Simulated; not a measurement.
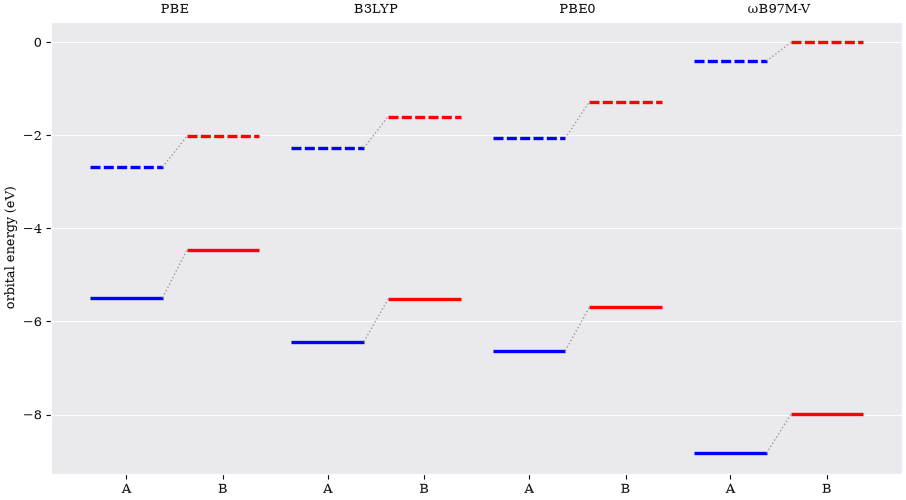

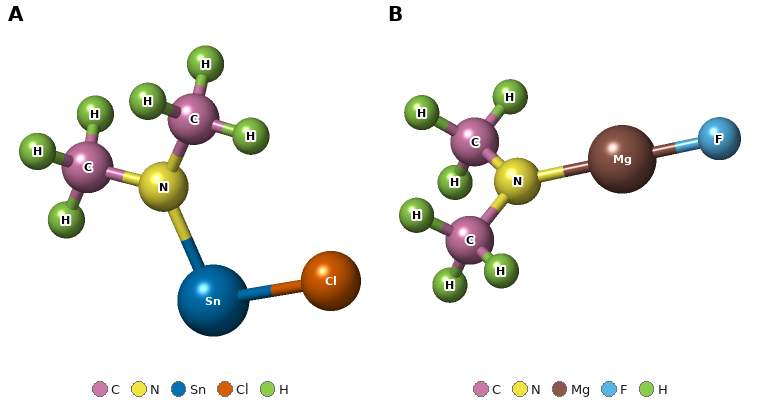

One change: A, C₂H₆ClNSn (SMILES C[N](C)[Sn][Cl]), becomes B, C₂H₆FMgN (SMILES C[N](C)[Mg][F]). SnCl (bound through Sn) on N is replaced by MgF (bound through Mg). HOMO (solid) and LUMO (dashed) computed in def2-TZVPP at PBE0-D4/def2-TZVP geometries, both minima by their frequencies, gas phase.

Q: What does the change do to HOMO and LUMO?

A: PBE: the HOMO rises by 1.02 eV, the LUMO rises by 0.66 eV, and the separation goes from 2.81 to 2.44 eV. B3LYP: the HOMO rises by 0.91 eV, the LUMO rises by 0.67 eV, and the separation goes from 4.16 to 3.92 eV. PBE0: the HOMO rises by 0.93 eV, the LUMO rises by 0.79 eV, and the separation goes from 4.56 to 4.42 eV. ωB97M-V: the HOMO rises by 0.83 eV, the LUMO rises by 0.40 eV, and the separation goes from 8.42 to 7.99 eV.

Q: Do the functionals agree on the effect?

A: They agree on the direction for both levels; the HOMO shift lies between 0.83 and 1.02 eV and the LUMO shift between 0.40 and 0.79 eV, while the separations themselves differ by up to 5.6 eV between functionals.

Note: core potentials past krypton; spin-orbit coupling is left out, and with Sn it can shift these values; one conformer of each flexible molecule.
